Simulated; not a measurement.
```xyz
8
charge 0, multiplicity 1
B    -0.7473    1.0950   -0.9870
Si    0.3818    0.3529    0.4416
C     0.4549   -1.3552    0.6483
H    -1.3513    0.3233   -1.6704
H    -0.8543    2.2649   -1.1986
H     1.1861    1.1918    1.3647
H    -0.1157   -2.0104   -0.0024
H     1.0457   -1.8622    1.4038
```

Work out the structure from the coordinates.

It has 8 atoms: 1 carbon, 5 hydrogen, 1 boron and 1 silicon (CH₅BSi). This geometry has Cs symmetry. All atoms lie on one plane. Coordination: 1 B trigonal planar; 1 Si trigonal planar; 1 C trigonal planar.

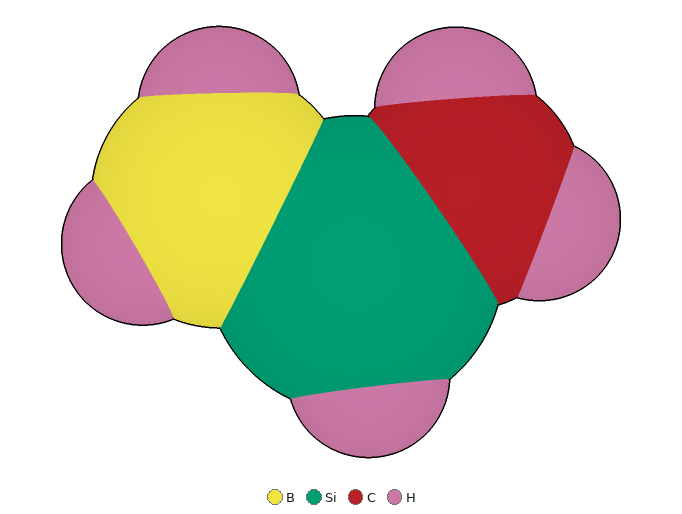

Source: calculation with the program.

The CCSD(T)/def2-TZVPP run behind this (8 atoms in its input) needed 21 s of wall time on 2 threads of Arm Neoverse V1. The host was shared with other jobs. The program was a development build.
